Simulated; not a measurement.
# Single-point calculation of Sr7SnTi8O23 (part 1 of 2)

- system: Sr7SnTi8O23 (defect cell, 39 atoms in the cell)
- method: DFT, HSE06, PAW, plane waves (unnamed code)

Figures and captions count atoms from 1; the log counts them from 0 in places.

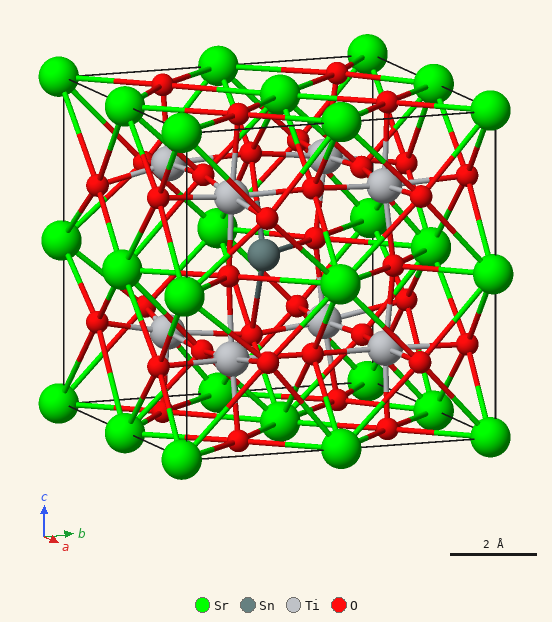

The structure as given in the input (ball-and-stick view of the cell of the calculation, seen slightly off an axis).

### Summary

```json
{"quantity": "outcome", "value": "converged"}
{"quantity": "electrons treated", "value": "318"}
{"quantity": "free energy", "value": "−63956.5068 eV"}
{"quantity": "Fermi energy", "value": "12.306 eV"}
{"quantity": "largest force (length of the vector)", "value": "0.214 eV/Å"}
{"quantity": "hardware", "value": "8 threads of Arm Neoverse-V2, 14 GiB of memory available, shared host"}
{"quantity": "wall time", "value": "96 s (CPU time 12 min)"}
{"quantity": "peak memory", "value": "2.1 GiB"}
```

### Remarks

The k-point mesh is coarse for a cell of this size, so the results may not be converged.

### Input
```yaml
crystal:
  lattice:
    - [7.782821, 0.000000, 0.000000]
    - [0.000000, 7.782821, 0.000000]
    - [0.000000, 0.000000, 7.782821]
  atoms:
    - { symbol: Sr, position: [0.985590, 0.989445, 0.999545] }
    - { symbol: Sr, position: [0.990213, 0.996457, 0.498788] }
    - { symbol: Sr, position: [0.993943, 0.502916, 0.998852] }
    - { symbol: Sr, position: [0.980330, 0.505799, 0.499734] }
    - { symbol: Sr, position: [0.507191, 0.996149, 0.997888] }
    - { symbol: Sr, position: [0.506760, 0.987498, 0.498663] }
    - { symbol: Sr, position: [0.504266, 0.500203, 0.998538] }
    - { symbol: Sn, position: [0.442198, 0.471468, 0.499112] }
    - { symbol: Ti, position: [0.241308, 0.239753, 0.245425] }
    - { symbol: Ti, position: [0.243077, 0.242745, 0.760686] }
    - { symbol: Ti, position: [0.246655, 0.744508, 0.244158] }
    - { symbol: Ti, position: [0.245127, 0.748331, 0.748268] }
    - { symbol: Ti, position: [0.742449, 0.248302, 0.247825] }
    - { symbol: Ti, position: [0.744794, 0.246936, 0.744939] }
    - { symbol: Ti, position: [0.743306, 0.744932, 0.247483] }
    - { symbol: Ti, position: [0.741287, 0.742687, 0.744326] }
    - { symbol: O, position: [0.235269, 0.226567, 0.001234] }
    - { symbol: O, position: [0.252467, 0.784780, 0.001823] }
    - { symbol: O, position: [0.250351, 0.714626, 0.501417] }
    - { symbol: O, position: [0.776438, 0.256190, 0.002751] }
    - { symbol: O, position: [0.739122, 0.240148, 0.501405] }
    - { symbol: O, position: [0.752250, 0.748655, 0.001774] }
    - { symbol: O, position: [0.761409, 0.765004, 0.501743] }
    - { symbol: O, position: [0.009812, 0.258992, 0.282175] }
    - { symbol: O, position: [0.008911, 0.256641, 0.723283] }
    - { symbol: O, position: [0.005339, 0.753353, 0.248571] }
    - { symbol: O, position: [0.004928, 0.756983, 0.755504] }
    - { symbol: O, position: [0.503351, 0.247698, 0.232220] }
    - { symbol: O, position: [0.502934, 0.251014, 0.770031] }
    - { symbol: O, position: [0.503215, 0.765737, 0.246026] }
    - { symbol: O, position: [0.502666, 0.763842, 0.758737] }
    - { symbol: O, position: [0.252014, 0.008190, 0.292945] }
    - { symbol: O, position: [0.254512, 0.007776, 0.711626] }
    - { symbol: O, position: [0.259124, 0.504602, 0.221691] }
    - { symbol: O, position: [0.256124, 0.503194, 0.777313] }
    - { symbol: O, position: [0.759516, 0.004246, 0.244267] }
    - { symbol: O, position: [0.757094, 0.004533, 0.760230] }
    - { symbol: O, position: [0.759028, 0.503316, 0.248598] }
    - { symbol: O, position: [0.762876, 0.503191, 0.756096] }
  symmetry: { detect: false }
kpoints:
  mp_grid: { grid: [1, 1, 1], shift: [0.25, 0.25, 0.25] }
hamiltonian:
  xc: hse06
scf:
  occupations: { method: fermi_dirac, width: 0.01 }
output:
  forces: true
  eigenvalues: true
  populations: true
  eigenstates: { kpoints: [[0.25, 0.25, 0.25]], e_range: [-6.0, 6.0], localisation: true }
```

Launch command:
```bash
dft run in.yaml --threads 8 --pin off --max-ram 13300MiB --runs-dir r --events-out ev --progress --plain
```

### Log
```
Pseudopotentials: kind: paw
Functional definition: HSE06
  parameter a = 0.25
  parameter omega = 0.11/bohr
  exchange = pbe_x - a*pbe_x_sr(omega) + a*exact_x_sr(omega)
  correlation = pbe_c
Crystal: 39 atoms, lattice volume = 471.423 Å³
Basis set: ecut = 420 eV, 9171 PW (Γ), exchange–correlation on 108×108×108 points (8 copies of the dense FFT grid, shifted against one another)
Bands: 198, of which v1, the nominal top of the filled ones, is band 159 counted from 1 (158 counted from 0)
Symmetry: 1 space group operations
k-points: 1
Non-local potential: Sr, projectors of the file, l = 0: 3, l = 1: 2, l = 2: 2
Non-local potential: Sn, projectors of the file, l = 0: 2, l = 1: 2, l = 2: 2, l = 3: 2
Non-local potential: Ti, projectors of the file, l = 0: 3, l = 1: 2, l = 2: 3, l = 3: 1
Non-local potential: O, projectors of the file, l = 0: 2, l = 1: 2, l = 2: 1
PAW form: soft (Blöchl's): semilocal exchange-correlation on the pseudo side does not see the compensation charge
PAW frozen core: Sr, regenerated for the run's functional, and the local potential with it (the file was generated under x = pbe(κ = 0.804, μ = 0.2195149727645171), c = pbe(β = 0.06672455060314922))
PAW frozen core: Sn, regenerated for the run's functional, and the local potential with it (the file was generated under x = pbe(κ = 0.804, μ = 0.2195149727645171), c = pbe(β = 0.06672455060314922))
PAW frozen core: Ti, regenerated for the run's functional, and the local potential with it (the file was generated under x = pbe(κ = 0.804, μ = 0.2195149727645171), c = pbe(β = 0.06672455060314922))
PAW frozen core: O, regenerated for the run's functional, and the local potential with it (the file was generated under x = pbe(κ = 0.804, μ = 0.2195149727645171), c = pbe(β = 0.06672455060314922))
PAW one-centre angular grid: Sr, 110 points (default); XC on 64 Gauss nodes
PAW one-centre angular grid: Sn, 590 points (default); XC on 64 Gauss nodes
PAW one-centre angular grid: Ti, 590 points (default); XC on 64 Gauss nodes
PAW one-centre angular grid: O, 110 points (default); XC on 96 Gauss nodes
Initial density: superposition of atomic densities (neutral atoms: chi_scale 0, normalization atom), corrected by the library's trained network
Initial wavefunctions: pseudopotential atomic-orbital guess
Functional: x = pbe(κ = 0.804, μ = 0.2195149727645171), c = pbe(β = 0.06672455060314922), warm-up for x = pbe(κ = 0.804, μ = 0.2195149727645171) + 0.25 (exact − pbe) at short range (hse, ω = 0.20786987370883472 Å⁻¹), c = pbe(β = 0.06672455060314922); HSE06 as pw.x's `hse` composes it (authors' and Libxc's form: `xc: wpbeh`)
SCF iter   1: F=—  HF=-63941.367553 eV  |F-HF|=—  |Δ(HF+E_count)|=         —  Δρ=4.94e-3  dr2=3.27e-1  ethr=1.77e-3  ⟨swp⟩=20.0  Hψ=899  notcnv=1
preconditioner: auto → none  [insulator: Δε(μ)=0.844 eV  Ē_g=12.375 eV  σ=0.010 eV  W_gap=1.00  n_scr=146 (ndim 8)  ℏωp=26.5 eV  f_vac=0.000  D(μ)=0.00/eV (n_scr^D=0)]
SCF iter   2: F=—  HF=-63941.303385 eV  |F-HF|=—  |Δ(HF+E_count)|=   6.42e-2  Δρ=2.65e-3  dr2=3.82e-2  ethr=1.03e-4  ⟨swp⟩=8.0  Hψ=543  notcnv=0  defer=2
SCF iter   3: F=—  HF=-63941.298620 eV  |F-HF|=—  |Δ(HF+E_count)|=   4.76e-3  Δρ=1.14e-3  dr2=8.30e-3  ethr=1.20e-5  ⟨swp⟩=8.0  Hψ=545  notcnv=0  defer=1
iter 4 solved again at ethr=1.48e-7 eV; its pass at ethr=2.61e-6 eV (dr2=4.71e-4 eV) is discarded
SCF iter   4: F=—  HF=-63941.297778 eV  |F-HF|=—  |Δ(HF+E_count)|=   8.43e-4  Δρ=3.34e-4  dr2=4.67e-4  ethr=1.48e-7  ⟨swp⟩=4.0  Hψ=862  notcnv=0  defer=1
SCF iter   5: F=-63941.297750 eV  HF=-63941.297760 eV  |F-HF|=9.96e-6  |Δ(HF+E_count)|=   1.75e-5  Δρ=1.02e-4  dr2=3.15e-5  ethr=1.47e-7  ⟨swp⟩=6.0  Hψ=385  notcnv=0
SCF 1 stopped early in 5 iterations: F = -63941.297750 eV  dr2 = 3.15e-5
  greatest PAW one-centre occupation: 0.999 electrons in one spin orbital (limit 2), on the Ti atom at site 14 (counted from 0), in its partial waves of l = 0
Initial density: handed on by an earlier stage of this run
Initial wavefunctions: those handed on with the density
Functional: x = pbe(κ = 0.804, μ = 0.2195149727645171) + 0.25 (exact − pbe) at short range (hse, ω = 0.20786987370883472 Å⁻¹), c = pbe(β = 0.06672455060314922); HSE06 as pw.x's `hse` composes it (authors' and Libxc's form: `xc: wpbeh`)
Exchange kernel: α = 0.2500, screened, ω = 0.2079 Å⁻¹, Wigner–Seitz truncation, v(0) = 760.8953 eV·Å³, q-mesh 1×1×1, nearest image of the exchange supercell L = 7.78 Å, pair-density grid 40×40×40, without the augmentation charges, whose exchange is taken in its separable form (sized by the pseudopotential files, 54×54×54 at the most)
Frozen-core exchange: fock
SCF iter   1: F=—  HF=-63957.668037 eV  |F-HF|=—  |Δ(HF+E_count)|=         —  Δρ=2.75e-2  dr2=5.32e0  ethr=9.91e-8  ⟨swp⟩=15.0  Hψ=1266  notcnv=0
preconditioner: auto → none  [insulator: Δε(μ)=1.969 eV  Ē_g=15.215 eV  σ=0.010 eV  W_gap=1.00  n_scr=146 (ndim 8)  ℏωp=26.5 eV  f_vac=0.000  D(μ)=0.00/eV (n_scr^D=0)]
SCF iter   2: F=—  HF=-63957.271681 eV  |F-HF|=—  |Δ(HF+E_count)|=   3.96e-1  Δρ=3.03e-2  dr2=4.87e0  ethr=9.91e-8  ⟨swp⟩=10.0  Hψ=1235  notcnv=0
SCF iter   3: F=—  HF=-63956.320354 eV  |F-HF|=—  |Δ(HF+E_count)|=   9.51e-1  Δρ=4.39e-3  dr2=1.26e-1  ethr=9.91e-8  ⟨swp⟩=9.0  Hψ=1087  notcnv=0
SCF iter   4: F=—  HF=-63956.532211 eV  |F-HF|=—  |Δ(HF+E_count)|=   2.12e-1  Δρ=3.83e-3  dr2=1.01e-1  ethr=9.91e-8  ⟨swp⟩=6.0  Hψ=878  notcnv=0
SCF iter   5: F=—  HF=-63956.510066 eV  |F-HF|=—  |Δ(HF+E_count)|=   2.21e-2  Δρ=1.38e-3  dr2=1.63e-2  ethr=9.91e-8  ⟨swp⟩=5.0  Hψ=859  notcnv=0
SCF iter   6: F=—  HF=-63956.507935 eV  |F-HF|=—  |Δ(HF+E_count)|=   2.13e-3  Δρ=6.57e-4  dr2=2.24e-3  ethr=9.91e-8  ⟨swp⟩=5.0  Hψ=680  notcnv=0
SCF iter   7: F=—  HF=-63956.512467 eV  |F-HF|=—  |Δ(HF+E_count)|=   4.53e-3  Δρ=6.80e-4  dr2=3.13e-3  ethr=9.91e-8  ⟨swp⟩=5.0  Hψ=673  notcnv=0
SCF iter   8: F=—  HF=-63956.511850 eV  |F-HF|=—  |Δ(HF+E_count)|=   6.17e-4  Δρ=1.95e-4  dr2=3.43e-4  ethr=9.91e-8  ⟨swp⟩=5.0  Hψ=560  notcnv=0
SCF iter   9: F=-63956.511870 eV  HF=-63956.511806 eV  |F-HF|=6.44e-5  |Δ(HF+E_count)|=   4.41e-5  Δρ=7.21e-5  dr2=6.45e-5  ethr=8.03e-8  ⟨swp⟩=3.0  Hψ=364  notcnv=0
SCF 2 stopped early in 9 iterations: F = -63956.511870 eV  dr2 = 6.45e-5
  Residual-converged pass: ⟨swp⟩=5.0  Hψ=621  notcnv=0  max |occ|·‖R‖ = 5.7e-6 eV (tolerance 6.7e-6 eV)  dr2=6.46e-5  dr2_onsite=2.20e-6  max |Δocc| = 0.0e0
  greatest PAW one-centre occupation: 1.000 electrons in one spin orbital (limit 2), on the Ti atom at site 14 (counted from 0), in its partial waves of l = 0
hybrid outer 1: dexx = +2.423e-1 eV, tail = 4.62e-4 eV
SCF iter   1: F=—  HF=-63956.506776 eV  |F-HF|=—  |Δ(HF+E_count)|=         —  Δρ=1.15e-4  dr2=6.18e-5  ethr=7.26e-7  ⟨swp⟩=5.0  Hψ=476  notcnv=0
preconditioner: auto → none  [insulator: Δε(μ)=1.510 eV  Ē_g=14.573 eV  σ=0.010 eV  W_gap=1.00  n_scr=146 (ndim 8)  ℏωp=26.5 eV  f_vac=0.000  D(μ)=0.00/eV (n_scr^D=0)]
SCF iter   2: F=—  HF=-63956.506766 eV  |F-HF|=—  |Δ(HF+E_count)|=   9.71e-6  Δρ=3.28e-5  dr2=8.66e-6  ethr=1.74e-8  ⟨swp⟩=4.0  Hψ=403  notcnv=0
SCF iter   3: F=—  HF=-63956.506784 eV  |F-HF|=—  |Δ(HF+E_count)|=   1.80e-5  Δρ=2.86e-5  dr2=4.41e-6  ethr=1.22e-9  ⟨swp⟩=5.0  Hψ=546  notcnv=0
SCF iter   4: F=—  HF=-63956.506786 eV  |F-HF|=—  |Δ(HF+E_count)|=   1.29e-6  Δρ=1.27e-5  dr2=1.00e-6  ethr=1.14e-9  ⟨swp⟩=6.0  Hψ=432  notcnv=0
SCF iter   5: F=—  HF=-63956.506786 eV  |F-HF|=—  |Δ(HF+E_count)|=   3.35e-7  Δρ=9.19e-6  dr2=5.58e-7  ethr=2.74e-10  ⟨swp⟩=5.0  Hψ=486  notcnv=0  defer=1
SCF iter   6: F=—  HF=-63956.506786 eV  |F-HF|=—  |Δ(HF+E_count)|=   1.20e-7  Δρ=3.70e-6  dr2=6.59e-8  ethr=1.68e-10  ⟨swp⟩=6.0  Hψ=420  notcnv=0  defer=1
SCF iter   7: F=-63956.506786 eV  HF=-63956.506786 eV  |F-HF|=2.63e-8  |Δ(HF+E_count)|=  7.64e-10  Δρ=2.28e-6  dr2=2.98e-8  ethr=1.92e-11  ⟨swp⟩=6.0  Hψ=498  notcnv=0  defer=1
SCF 3 converged in 7 iterations: F = -63956.506786 eV  dr2 = 2.98e-8
  Residual-converged pass: ⟨swp⟩=3.0  Hψ=440  notcnv=0  max |occ|·‖R‖ = 1.3e-6 eV (tolerance 2.0e-6 eV)  dr2=3.02e-8  dr2_onsite=2.13e-9  max |Δocc| = 0.0e0
hybrid outer 2: dexx = +2.989e-5 eV, tail = 1.48e-7 eV, Δε = 5.97e-3 eV (about 1.29e-4 eV left of the loop's levels), ΔF = 1.51e-2 eV/Å (tail 1.35e-3)
SCF iter   1: F=—  HF=-63956.506786 eV  |F-HF|=—  |Δ(HF+E_count)|=         —  Δρ=2.55e-6  dr2=2.91e-8  ethr=2.33e-10  ⟨swp⟩=11.0  Hψ=520  notcnv=0
preconditioner: auto → none  [insulator: Δε(μ)=1.510 eV  Ē_g=14.572 eV  σ=0.010 eV  W_gap=1.00  n_scr=146 (ndim 8)  ℏωp=26.5 eV  f_vac=0.000  D(μ)=0.00/eV (n_scr^D=0)]
SCF iter   2: F=—  HF=-63956.506786 eV  |F-HF|=—  |Δ(HF+E_count)|=   4.83e-9  Δρ=2.14e-6  dr2=3.63e-8  ethr=8.81e-12  ⟨swp⟩=7.0  Hψ=492  notcnv=0  defer=1
SCF iter   3: F=-63956.506786 eV  HF=-63956.506786 eV  |F-HF|=1.53e-9  |Δ(HF+E_count)|=   5.36e-9  Δρ=7.92e-7  dr2=1.99e-9  ethr=8.81e-12  ⟨swp⟩=7.0  Hψ=390  notcnv=0  defer=1
SCF 4 converged in 3 iterations: F = -63956.506786 eV  dr2 = 1.99e-9
  Residual-converged pass: ⟨swp⟩=3.0  Hψ=409  notcnv=0  max |occ|·‖R‖ = 1.7e-6 eV (tolerance 2.4e-6 eV)  dr2=2.00e-9  dr2_onsite=3.39e-10  max |Δocc| = 0.0e0
```
